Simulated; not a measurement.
# States across C₂ alkane, amine ends, between Au electrodes

The density of states of C₂ alkane, amine ends, between Au electrodes, layer by layer along the current (PBE). Dotted lines bound the molecule, the dashed one is the Fermi level; the scale's end colour stands for higher values too. Spin–orbit coupling is left out.

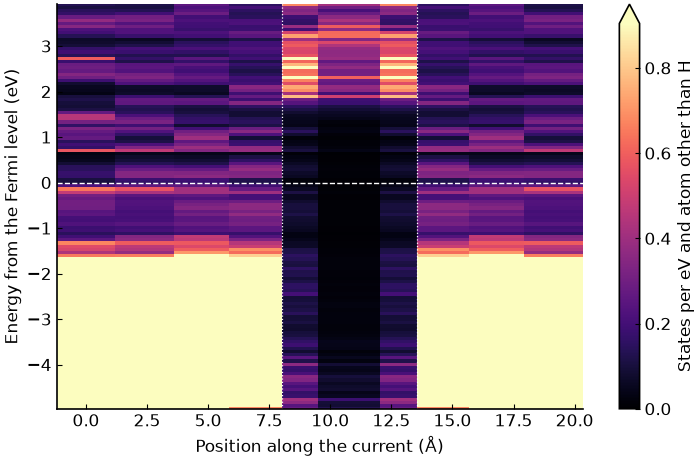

Within 0.15 eV of the Fermi level the electrodes' full layers have about 0.28 states per eV and atom. In the molecule's layers it is about 0.039 (N) and about 0.0069 (C), counted for each atom other than hydrogen. How many electrons get through, the map alone doesn't tell. Semilocal functionals put a molecule's levels too close to the Fermi level, which as a rule makes such junctions conduct too well.

Values given without a source come from calculations.

Run time: 60 min on 16 threads of Arm Neoverse V2, shared host (SCF, transmission and DOS, PBE, H8Au47C2N2, 59 atoms, k-mesh 4×4×1, cutoff 420 eV).
